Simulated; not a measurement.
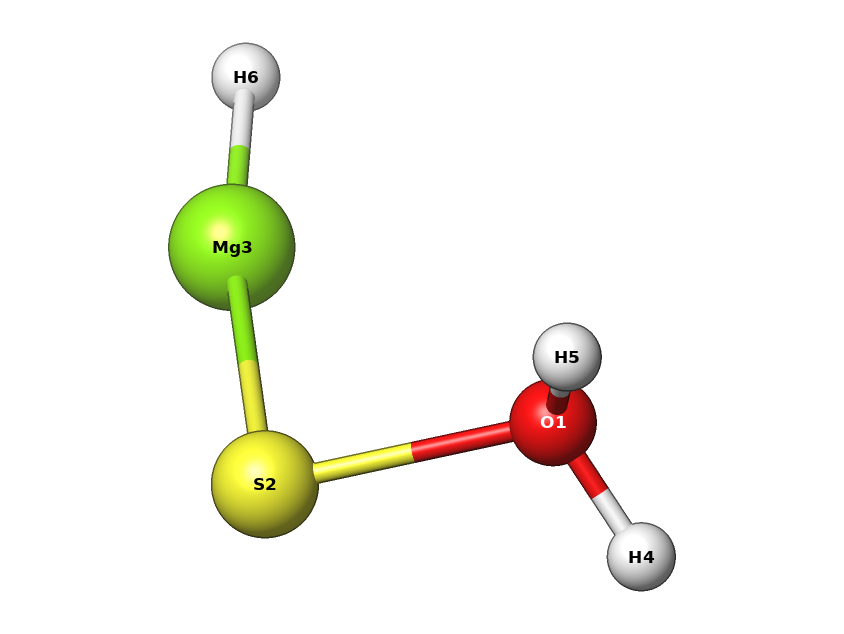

Numbered structure. The species has charge +1 and is a spin singlet. The geometry was computed by an optimisation with PBE0-D4/def2-TZVP. No frequency run is at hand to confirm it as a minimum.

How are the neighbours of atom 3 arranged?

Mg3 has 2 neighbours (S2 at 2.46, H6 at 1.67 Å); the arrangement is linear.

Describe the coordination of atom 2.

S2 has 2 neighbours (O1 at 1.82, Mg3 at 2.46 Å); the arrangement is bent.

What is the geometry at O1?

O1 has 3 neighbours (S2 at 1.82, H4 at 0.97, H5 at 0.97 Å); the arrangement is trigonal pyramidal.

Time and hardware: the PBE0-D4/def2-TZVP relaxation behind this (6 atoms in its input) needed 22 s (wall time) on 2 threads of Arm Neoverse V1. The host was shared with other jobs. The program was a development build.
